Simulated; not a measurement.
## What other settings do to the phonons of NaGeCl3 (built on the sites of a database entry of CsGeBr3)

Which inputs matter for the phonons of NaGeCl3 (built on the sites of a database entry of CsGeBr3), and which break the run?

Main program and level: unnamed code; DFT PBEsol, scalar-relativistic, plane waves, PAW.

The structure was built from a prototype and need not be the compound's stable phase.

### Step 1. Set-up

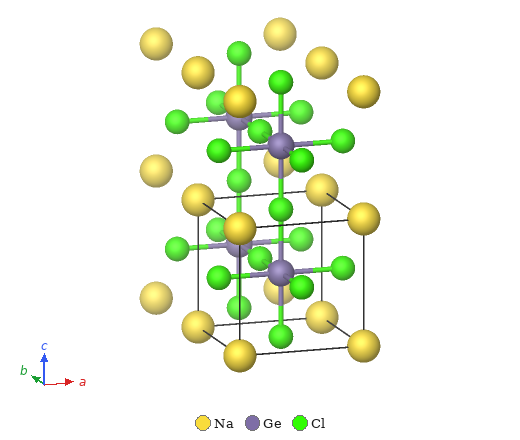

Start, viewed slightly off an axis; sodium yellow, germanium purple, chlorine green. 1×2×2 cells are drawn. Some periodic images of atoms are drawn too.

### Step 2. Modes at Γ

The cell comes from relaxations at this level that are not shown. The zone centre comes first: it holds the modes that light can see, as far as symmetry allows. The response to a homogeneous field gives the Born charges and the dielectric tensor.

Contents of input.yaml:

```yaml
crystal:
  lattice:
    - [5.1317724219, 0.0, 0.0]
    - [0.0, 5.1317724219, 0.0]
    - [0.0, 0.0, 5.1317724219]
  atoms:
    - { symbol: Na, position: [0.0, 0.0, 0.0] }
    - { symbol: Ge, position: [0.5, 0.5, 0.5] }
    - { symbol: Cl, position: [0.5, 0.5, 0.0] }
    - { symbol: Cl, position: [0.5, 0.0, 0.5] }
    - { symbol: Cl, position: [0.0, 0.5, 0.5] }
kpoints:
  mp_grid: { grid: [6, 6, 6] }
hamiltonian:
  xc: pbesol
scf:
  occupations: { method: fixed }
output:
  eigenvalues: true
phonons:
  method: dfpt
  dielectric: true
  rigid_motions: translations
```

Command:

```sh
> dft run input.yaml --threads 8 --pin off --max-ram 14336MiB --backend cpu --events-out ev --progress --plain --runs-dir out
```

Numbers of over 12 decimals in the logs are rounded to 6 here.

The log of the run:

```text
Engine: dft, aarch64-unknown-linux-gnu
Pseudopotentials: kind: paw
Pseudopotential: Na, paw, valence charge 9, recommended cutoff 420 eV (normal), Na.paw
Pseudopotential: Ge, paw, valence charge 14, recommended cutoff 420 eV (normal), Ge.paw
Pseudopotential: Cl, paw, valence charge 7, recommended cutoff 420 eV (normal), Cl.paw
Functional definition: PBEsol
  exchange = pbesol_x
  correlation = pbesol_c
Crystal: 5 atoms, lattice volume = 135.146 Å³
Basis set: ecut = 420 eV, 2601 PW (Γ), exchange–correlation on 72×72×72 points (8 copies of the dense FFT grid, shifted against one another)
Bands: 27, of which v1, the nominal top of the filled ones, is band 22 counted from 1 (21 counted from 0)
Symmetry: 48 space group operations
k-points: 80 of 216 (irreducible under 2 space group operations, time reversal used)
Non-local potential: Na, projectors of the file, l = 0: 3, l = 1: 2, l = 2: 1
Non-local potential: Ge, projectors of the file, l = 0: 2, l = 1: 2, l = 2: 3, l = 3: 1
Non-local potential: Cl, projectors of the file, l = 0: 2, l = 1: 2, l = 2: 2
PAW form: soft (Blöchl's): semilocal exchange-correlation on the pseudo side does not see the compensation charge
PAW frozen core: Na, regenerated for the run's functional, and the local potential with it (the file was generated under x = pbe(κ = 0.804, μ = 0.219515), c = pbe(β = 0.066725))
PAW frozen core: Ge, regenerated for the run's functional, and the local potential with it (the file was generated under x = pbe(κ = 0.804, μ = 0.219515), c = pbe(β = 0.066725))
PAW frozen core: Cl, regenerated for the run's functional, and the local potential with it (the file was generated under x = pbe(κ = 0.804, μ = 0.219515), c = pbe(β = 0.066725))
PAW one-centre angular grid: Na, 110 points (default); XC on 64 Gauss nodes
PAW one-centre angular grid: Ge, 590 points (default); XC on 64 Gauss nodes
PAW one-centre angular grid: Cl, 110 points (default); XC on 64 Gauss nodes
Initial density: superposition of atomic densities (neutral atoms: chi_scale 0, normalization atom), corrected by the library's trained network
Initial wavefunctions: pseudopotential atomic-orbital guess
Functional: x = pbesol(κ = 0.804, μ = 0.123457), c = pbesol(β = 0.046)
SCF iter   1: F=—  HF=-8917.146548 eV  |F-HF|=—  |Δ(HF+E_count)|=         —  Δρ=2.60e-3  dr2=1.07e-2  ethr=1.77e-3  ⟨swp⟩=4.8  Hψ=8051  notcnv=0  defer=183
preconditioner: auto → Resta (q_TF=auto, 2.263 Å⁻¹)  ε∞=3.4  [insulator: Δε(μ)=0.340 eV  Ē_g=10.564 eV  n_scr=26 (ndim 8)  ℏωp=16.3 eV  f_vac=0.182  ε∞_Penn≈3.4]
SCF iter   2: F=—  HF=-8917.140619 eV  |F-HF|=—  |Δ(HF+E_count)|=   5.93e-3  Δρ=1.30e-3  dr2=2.58e-3  ethr=2.42e-5  ⟨swp⟩=2.1  Hψ=4024  notcnv=0  defer=237
SCF iter   3: F=—  HF=-8917.139960 eV  |F-HF|=—  |Δ(HF+E_count)|=   6.59e-4  Δρ=2.49e-4  dr2=1.30e-4  ethr=5.87e-6  ⟨swp⟩=3.0  Hψ=3990  notcnv=0  defer=236
SCF iter   4: F=—  HF=-8917.139945 eV  |F-HF|=—  |Δ(HF+E_count)|=   1.51e-5  Δρ=1.30e-4  dr2=2.45e-5  ethr=2.95e-7  ⟨swp⟩=2.0  Hψ=3893  notcnv=0  defer=210
SCF iter   5: F=—  HF=-8917.139935 eV  |F-HF|=—  |Δ(HF+E_count)|=   9.74e-6  Δρ=5.03e-5  dr2=4.42e-6  ethr=5.57e-8  ⟨swp⟩=2.0  Hψ=3840  notcnv=0  defer=85
SCF iter   6: F=—  HF=-8917.139934 eV  |F-HF|=—  |Δ(HF+E_count)|=   1.47e-6  Δρ=1.88e-5  dr2=7.85e-7  ethr=1.01e-8  ⟨swp⟩=2.0  Hψ=3720  notcnv=0  defer=80
SCF iter   7: F=—  HF=-8917.139934 eV  |F-HF|=—  |Δ(HF+E_count)|=   2.97e-8  Δρ=6.30e-6  dr2=5.78e-8  ethr=1.78e-9  ⟨swp⟩=2.0  Hψ=3505  notcnv=0  defer=80
SCF iter   8: F=—  HF=-8917.139934 eV  |F-HF|=—  |Δ(HF+E_count)|=   1.63e-8  Δρ=3.48e-6  dr2=9.94e-9  ethr=1.31e-10  ⟨swp⟩=2.0  Hψ=3746  notcnv=0  defer=80
SCF iter   9: F=—  HF=-8917.139934 eV  |F-HF|=—  |Δ(HF+E_count)|=   1.73e-9  Δρ=3.77e-7  dr2=1.58e-10  ethr=2.26e-11  ⟨swp⟩=2.1  Hψ=3473  notcnv=0  defer=80
SCF iter  10: F=-8917.139934 eV  HF=-8917.139934 eV  |F-HF|=0.00e0  |Δ(HF+E_count)|=  3.29e-10  Δρ=5.70e-8  dr2=4.61e-12  ethr=1.00e-12  ⟨swp⟩=12.2  Hψ=12336  notcnv=0
SCF 1 converged in 10 iterations: F = -8917.139934 eV  dr2 = 4.61e-12
  greatest PAW one-centre occupation: 0.999 electrons in one spin orbital (limit 2), on the Na atom at site 0 (counted from 0), in its partial waves of l = 0
NSCF: frozen V_eff on 6 k-points
DFPT response loops at Γ: preconditioner auto → none (the input reference at scf.mixing.eps_inf says where Resta's filter doesn't serve); β = 0.50; Broyden in place of MSR1
── the response to a field inside a basis, on 8×8×8 k-points: an SCF that follows is theirs, and a resumed run solves both again ──
Bands: 23, of which v1, the nominal top of the filled ones, is band 22 counted from 1 (21 counted from 0)
k-points: 20
Initial density: handed on by an earlier stage of this run
Initial wavefunctions: pseudopotential atomic-orbital guess (no wavefunctions were taken with the density)
Eigensolver: Dense (20 Hₖ)
SCF iter   1: F=—  HF=-8917.132883 eV  |F-HF|=—  |Δ(HF+E_count)|=         —  Δρ=2.79e-4  dr2=8.26e-5  ethr=1.00e-1
preconditioner: auto → Resta (q_TF=auto, 2.263 Å⁻¹)  ε∞=4.3  [insulator: Δε(μ)=0.415 eV  Ē_g=8.960 eV  n_scr=26 (ndim 8)  ℏωp=16.3 eV  f_vac=0.177  ε∞_Penn≈4.3]
SCF iter   2: F=—  HF=-8917.132867 eV  |F-HF|=—  |Δ(HF+E_count)|=   1.59e-5  Δρ=1.50e-4  dr2=1.84e-5  ethr=1.88e-7
SCF iter   3: F=—  HF=-8917.132865 eV  |F-HF|=—  |Δ(HF+E_count)|=   2.17e-6  Δρ=2.49e-5  dr2=7.23e-7  ethr=4.18e-8
SCF iter   4: F=—  HF=-8917.132865 eV  |F-HF|=—  |Δ(HF+E_count)|=   2.26e-7  Δρ=8.45e-6  dr2=1.33e-7  ethr=1.64e-9
SCF iter   5: F=-8917.132865 eV  HF=-8917.132865 eV  |F-HF|=8.99e-10  |Δ(HF+E_count)|=   3.43e-8  Δρ=3.02e-6  dr2=2.61e-8  ethr=3.03e-10
SCF 1 converged in 5 iterations: F = -8917.132865 eV  dr2 = 2.61e-8
DFPT response loops at Γ: mixed as the last ones told, above
WARN: field response: ε∞ stands inside a basis, on 8×8×8 points; the force constants stand on the 6×6×6 k-mesh, whose period is 7.76 times the interband length at k = (-0.5000, -0.5000, -0.5000), direct gap 0.361 eV, under 14: take them and everything formed from them as unconverged, and compare with a denser kpoints.mp_grid
SCF converged after 10 iterations
Free energy (F): -8917.139934 eV
Harris-Foulkes:  -8917.139934 eV  (|F-HF|=0.00e0)
Internal energy: -8917.139934 eV  (E = F + TS)
E sigma→0 (E₀):  -8917.139934 eV
Fermi energy:    4.558394 eV
--- Per-component energies (eV) ---
  E_band       = -513.575527
  E_kinetic    = 711.673744
  E_local      = -5097.437221  (includes V_loc(G=0)·N_el)
  E_nonlocal   = 616.422522
  E_hartree    = 2031.809195
  E_xc         = -430.654039
  E_vxc        = -477.304268  (∫ρ·V_xc dr)
  E_paw        = -4150.472661  (= ΣΔE_a)
  E_vpaw       = -330.549200  (= ΣTr[D̂ρ^β])
  E_aug_tail   = 0.000532  (compensation charges beyond the density's cutoff)
  E_ewald      = -2599.689931
  E_core_change = 1.207926  (= ΣΔE_core)
  E_smearing   = -0.000000  (= −TS)
  E_closure    = -0.000000  (closes the sum)
  Σ components = -8917.139934   (vs F -8917.139934, Δ=0.00e0)
--- Band table (eV; the first three rows and the last of 80) ---
  k-point 0: bands = [... 18 lower, 0.7072, 0.7881, 0.7881, 0.7881, 5.4204, 9.4726, 9.4726, 9.4818, ... 1 higher]
  k-point 1: bands = [... 18 lower, 0.6640, 0.7651, 0.7651, 0.8284, 5.7173, 9.0287, 9.2767, 9.4144, ... 1 higher]
  k-point 2: bands = [... 18 lower, 0.5804, 0.7638, 0.7638, 1.3674, 6.4483, 7.1180, 8.5864, 9.4073, ... 1 higher]
  k-point 79: bands = [... 18 lower, 1.3598, 1.3598, 1.3598, 4.5584, 4.9194, 4.9194, 4.9194, 6.3895, ... 1 higher]
--- Phonons (Γ-DFPT): 4 representative perturbations + reference, on 80 of 216 k-points (Σ response iterations 12) ---
  k mesh reduced under 2 symmetry operations, with k and −k counted as one. Each operation leaves every solved perturbation unchanged. A smaller set is not considered because the run solves the response to a homogeneous field
  ASR residual: 2.994e-5 → 0.000e0 eV/Å²; symmetrization residual: 9.492e-6 eV/Å²
  ASR residual per site (eV/Å²): 2.39e-5 1.95e-5 2.99e-5 2.99e-5 2.99e-5
  Γ frequencies (cm⁻¹): -90.60 -90.60 -90.60 -45.97 -45.97 -45.97 0.00 0.00 0.00 26.85 26.85 26.85 91.47 91.47 91.47
  ε∞ (high-frequency dielectric tensor):
        7.441758    -0.000000     0.000000
       -0.000000     7.441758     0.000000
        0.000000     0.000000     7.441758
  softest optical mode at Γ: -90.60 cm⁻¹; the repairs (sum rule, projections) moved no ω² at Γ by more than (1.40 cm⁻¹)²
  Born effective charges Z* (e; rows j = field, columns β = displacement):
    site 0:
         1.31109   -0.00000   -0.00000
        -0.00000    1.31109    0.00000
        -0.00000    0.00000    1.31109
    site 1:
         5.04423    0.00000   -0.00000
        -0.00000    5.04423    0.00000
        -0.00000    0.00000    5.04423
    site 2:
        -0.54799   -0.00000   -0.00000
         0.00000   -0.54799    0.00000
        -0.00000    0.00000   -5.25934
    site 3:
        -0.54799    0.00000   -0.00000
        -0.00000   -5.25934    0.00000
        -0.00000    0.00000   -0.54799
    site 4:
        -5.25934   -0.00000    0.00000
        -0.00000   -0.54799    0.00000
         0.00000    0.00000   -0.54799
  Z* charge neutrality: 5.836e-3 e pre-enforcement
  solved inside a basis spanned on kpoints, on 8×8×8 k-points transformed towards the longest dipole: ε∞ is read to err by 3.4e-2, Z* by 6.1e-2 e (field_mesh: kpoints solves on kpoints); Z* is corrected for what the basis lacks
  optical modes at Γ without the LO–TO term, one row a degenerate level:
      ω (cm⁻¹)  modes    IR ((D/Å)²/amu)
        -90.60      3             8.1354
        -45.97      3            76.3878
         26.85      3             0.0000
         91.47      3             0.0759
  optical modes at Γ + LO–TO along q̂ = [1.0000, 0.0000, 0.0000]:
      ω (cm⁻¹)  modes    IR ((D/Å)²/amu)
        -90.60      2             5.4236
        -87.59      1             0.0217
        -45.97      2            50.9252
         26.85      3             0.0000
         91.40      1             0.0012
         91.47      2             0.0506
        239.09      1            28.1767
  optical modes at Γ + LO–TO along q̂ = [0.0000, 1.0000, 0.0000]:
      ω (cm⁻¹)  modes    IR ((D/Å)²/amu)
        -90.60      2             5.4236
        -87.59      1             0.0217
        -45.97      2            50.9252
         26.85      3             0.0000
         91.40      1             0.0012
         91.47      2             0.0506
        239.09      1            28.1767
  optical modes at Γ + LO–TO along q̂ = [0.0000, 0.0000, 1.0000]:
      ω (cm⁻¹)  modes    IR ((D/Å)²/amu)
        -90.60      2             5.4236
        -87.59      1             0.0217
        -45.97      2            50.9252
         26.85      3             0.0000
         91.40      1             0.0012
         91.47      2             0.0506
        239.09      1            28.1767
```

It took 61 s on 8 threads of Arm Neoverse N1, shared host; peak memory 1.5 GiB.

Numbers from this step:

| Quantity | Value |
| --- | --- |
| gap on the k-mesh | 0.3610 eV |
| volume per atom | 27.03 Å³ |
| sum-rule residual before enforcement | 2.99e-5 eV/Å² |
| miss of the charge sum rule | 0.005836 e |
| estimated error of the dielectric tensor | 0.03448 |
| estimated error of the Born charges | 0.06137 e |
| point group | m-3m |
| highest optical mode at the zone centre (no LO-TO term) | 91.47 cm⁻¹ |
| lowest optical zone-centre mode | -90.6 cm⁻¹ |
| mean high-frequency dielectric constant | 7.442 |
| largest Born charge (third of the trace) | 5.044 e |
| top of the zone-centre spectrum with the field | 239.1 cm⁻¹ |

Without the LO-TO term. Patterns of degenerate modes are one choice out of their space. Modes at Γ, with each element's share of the kinetic energy (negative means imaginary):

| mode | frequency (cm⁻¹) | symmetry | Na % | Ge % | Cl % |
| --- | --- | --- | --- | --- | --- |
| 1 | -90.6 | T1u | 80 | 0 | 20 |
| 2 | -90.6 | T1u | 80 | 0 | 20 |
| 3 | -90.6 | T1u | 80 | 0 | 20 |
| 4 | -46.0 | T1u | 0 | 35 | 65 |
| 5 | -46.0 | T1u | 0 | 35 | 65 |
| 6 | -46.0 | T1u | 0 | 35 | 65 |
| 7 | 0.0 | acoustic | 11 | 36 | 53 |
| 8 | 0.0 | acoustic | 11 | 36 | 53 |
| 9 | 0.0 | acoustic | 11 | 36 | 53 |
| 10 | 26.9 | T2u | 0 | 0 | 100 |
| 11 | 26.9 | T2u | 0 | 0 | 100 |
| 12 | 26.9 | T2u | 0 | 0 | 100 |
| 13 | 91.5 | T1u | 8 | 29 | 62 |
| 14 | 91.5 | T1u | 8 | 29 | 62 |
| 15 | 91.5 | T1u | 8 | 29 | 62 |

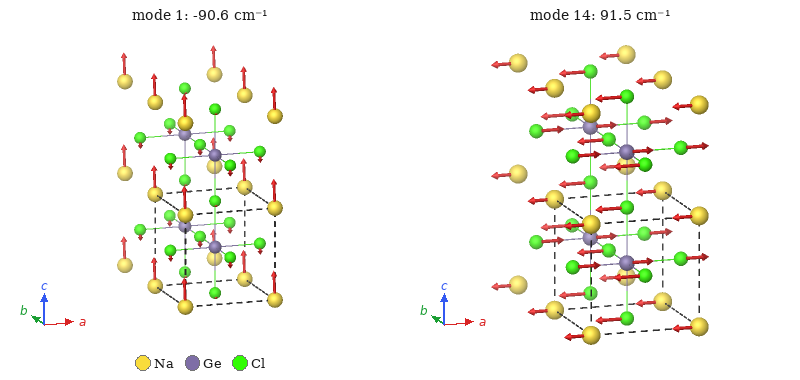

Displacement patterns of modes 1 and 14 at Γ; arrows are exaggerated. 1×2×2 cells are drawn. Some periodic images of atoms are drawn too.

Before it was imposed, the acoustic sum rule was missed by 3.0e-5 eV/Å² and the charge sum rule by 0.0058 e. Small misses are needed for a sound result but don't prove that mesh and cutoff are converged. The lowest optical mode is imaginary, 90.6i cm⁻¹, so the energy falls along it.

The log warns of the k mesh: “the force constants stand on the 6×6×6 k-mesh, whose period is 7.76 times the interband length at k = (-0.5000, -0.5000, -0.5000), direct gap 0.361 eV, under 14: take them and everything formed from them as unconverged”.

### Step 3. The dispersion

Stability and thermal properties need the whole zone. Linear response on a 2×2×2 q mesh gives force constants as far as a supercell of that size would, and the tensors from the zone-centre run are typed in so that the long-range dipole term is interpolated apart.

input.yaml, the sections that differ from step 2:

```yaml
phonons:
  method: dfpt
  qmesh: [2, 2, 2]
  temperatures: { t_max: 1000, t_step: 50 }
  qpath:
    path:
      - [[0.0, 0.0, 0.0], [0.0, 0.5, 0.0], [0.5, 0.5, 0.0], [0.0, 0.0, 0.0], [0.5, 0.5, 0.5], [0.0, 0.5, 0.0]]
      - [[0.5, 0.5, 0.5], [0.5, 0.5, 0.0]]
    npoints: 10
  non_analytic_term:
    high_frequency_dielectric_tensor: [[7.4418, 0.0, 0.0], [0.0, 7.4418, 0.0], [0.0, 0.0, 7.4418]]
    born_effective_charges:
      - { species: Na, tensor: [[1.3111, 0.0, 0.0], [0.0, 1.3111, 0.0], [0.0, 0.0, 1.3111]] }
      - { species: Ge, tensor: [[5.0442, 0.0, 0.0], [0.0, 5.0442, 0.0], [0.0, 0.0, 5.0442]] }
      - { species: Cl, tensor: [[-0.548, 0.0, 0.0], [0.0, -0.548, 0.0], [0.0, 0.0, -5.2593]] }
      - { species: Cl, tensor: [[-0.548, 0.0, 0.0], [0.0, -5.2593, 0.0], [0.0, 0.0, -0.548]] }
      - { species: Cl, tensor: [[-5.2593, 0.0, 0.0], [0.0, -0.548, 0.0], [0.0, 0.0, -0.548]] }
    source: "zone-centre run at this cell"
# crystal, kpoints, hamiltonian, scf, output: as in step 2
```

The log of the run:

```text
[...]
Crystal: 5 atoms, lattice volume = 135.146 Å³
Basis set: ecut = 420 eV, 2601 PW (Γ), exchange–correlation on 72×72×72 points (8 copies of the dense FFT grid, shifted against one another)
Bands: 27, of which v1, the nominal top of the filled ones, is band 22 counted from 1 (21 counted from 0)
Symmetry: 48 space group operations
k-points: 20 of 216
[...]
SCF iter   1: F=—  HF=-8917.146432 eV  |F-HF|=—  |Δ(HF+E_count)|=         —  Δρ=2.62e-3  dr2=1.07e-2  ethr=1.77e-3  ⟨swp⟩=4.7  Hψ=2017  notcnv=0  defer=43
[...]
SCF iter  10: F=-8917.139934 eV  HF=-8917.139934 eV  |F-HF|=3.64e-12  |Δ(HF+E_count)|=  2.80e-10  Δρ=5.69e-8  dr2=4.75e-12  ethr=1.00e-12  ⟨swp⟩=10.1  Hψ=3289  notcnv=0
SCF 1 converged in 10 iterations: F = -8917.139934 eV  dr2 = 4.75e-12
[...]
NSCF: frozen V_eff on 20 k-points
[...]
DFPT response loops at q = (0, 0, 0) (fractional): preconditioner auto → none (the input reference at scf.mixing.eps_inf says where Resta's filter doesn't serve); β = 0.50; Broyden in place of MSR1
[...]
SCF converged after 10 iterations
Free energy (F): -8917.139934 eV
[...]
Internal energy: -8917.139934 eV  (E = F + TS)
E sigma→0 (E₀):  -8917.139934 eV
Fermi energy:    4.558394 eV
[...]
--- Band table (eV; the first three rows and the last of 20) ---
  k-point 0: bands = [... 18 lower, 0.7072, 0.7881, 0.7881, 0.7881, 5.4204, 9.4726, 9.4726, 9.4818, ... 1 higher]
  k-point 1: bands = [... 18 lower, 0.6640, 0.7651, 0.7651, 0.8284, 5.7173, 9.0287, 9.2767, 9.4144, ... 1 higher]
  k-point 2: bands = [... 18 lower, 0.5804, 0.7638, 0.7638, 1.3674, 6.4483, 7.1180, 8.5864, 9.4073, ... 1 higher]
  k-point 19: bands = [... 18 lower, 1.3598, 1.3598, 1.3598, 4.5584, 4.9194, 4.9194, 4.9194, 6.3895, ... 1 higher]
--- Phonons (Γ-DFPT): 4 representative perturbations + reference (Σ response iterations 12) ---
  ASR residual: 3.311e-5 → 0.000e0 eV/Å²; symmetrization residual: 2.271e-6 eV/Å²
  ASR residual per site (eV/Å²): 1.76e-5 5.79e-6 3.31e-5 3.31e-5 3.31e-5
[...]
--- Phonons (arbitrary-q DFPT): 4 irreducible q on the 2×2×2 mesh ---
  q = [0.0000, 0.0000, 0.0000] (star 1, of the zone-centre solve; hermiticity 8.53e-6, symmetrization 1.01e-10): -90.60 -90.60 -90.60 -45.97 -45.97 -45.97 -0.00 -0.00 0.00 26.85 26.85 26.85 91.47 91.47 91.47
  q = [0.0000, 0.0000, -0.5000] (star 3, 9 solved perturbations in 504 linear systems a pass and spin channel, the states on 64 of 216 k-point pairs; hermiticity 5.55e-7, symmetrization 4.55e-9): -82.61 -82.61 -28.99 -28.99 15.52 15.52 52.21 64.32 65.66 67.71 67.71 82.93 82.93 183.46 257.21
[...]
sum rule: each row above includes the acoustic sum rule's correction from the zone centre's row sums; it moved no ω² by more than (0.50 cm⁻¹)²
  mesh force constants: q→R imaginary residual 8.27e-18; ASR residual 3.311e-5 → 0.000e0 eV/Å²; symmetrization residual 5.329e-15 eV/Å²
  interpolated dispersion: 63 rows × 15 modes
  density of states and harmonic sums: on the 12×12×12 q-mesh, interpolated from the force constants of a 2×2×2 supercell (with the dipole–dipole term of supplied tensors)
  largest difference from the sums on the solved wave vectors: F 9.57e-2 eV, S 9.60e-5 and C_V 4.79e-5 eV/K
  zero-point energy: 0.073201 eV/cell   skipped modes (ω ≤ 0): 414, of them read as no rigid motion or as one in doubt: 411 (4.844e0 modes/cell left out, lowest -90.60 cm⁻¹)   left out of the sums: 3.23e-1 of the cell's modes: C_V's classical limit lies that fraction below 3 k_B per atom; for a crystal, a wire or a layer, F and S can be off by more, and a phonons.interpolated_qmesh denser along its periods is the remedy for the sampling
```

Run time: 2 min. Hardware: 8 threads; peak memory 1.1 GiB; 15 min of CPU time.

This step gave:

```
sum-rule residual before enforcement                    : 3.31e-5 eV/Å²
lowest frequency on the path                            : -90.60 cm⁻¹
highest frequency on the path or at a solved wavevector : 269.8 cm⁻¹
lowest mode on the q mesh (acoustic modes at Γ apart)   : -90.6 cm⁻¹
```

Frequencies (cm⁻¹) solved at each irreducible wavevector; negative means imaginary. Frequencies by wavevector, by row:

| q in reciprocal lattice units | star | mode 1 | mode 2 | mode 3 | mode 4 | mode 13 | mode 14 | mode 15 |
| --- | --- | --- | --- | --- | --- | --- | --- | --- |
| 0 0 0 | 1 | -90.6 | -90.6 | -90.6 | -46 | 91.5 | 91.5 | 91.5 |
| 0 0 -0.5 | 3 | -82.6 | -82.6 | -29 | -29 | 82.9 | 183.5 | 257.2 |
| 0 -0.5 -0.5 | 3 | -80.2 | -80.2 | -75.1 | -71.2 | 184.9 | 230.2 | 262.9 |
| -0.5 -0.5 -0.5 | 1 | -84.1 | -84.1 | -84.1 | -75.1 | 229.6 | 229.6 | 269.8 |

Symmetry leaves 4 wavevectors to solve. The lowest mode among them, the acoustic zeros apart, lies at Γ and is imaginary, 90.6i cm⁻¹, so the energy falls along it.

[end of part 1 of 2]

[Logs are printed without paths, hosts, clocks, repeated set-up lines and the standing remarks that a program may print on its own settings, such as how far it seeks lower states.]

[Hosts, paths, dates, database ids (printed as entryN), source tags and the programs' standing remarks are cut or masked in the printed files.]
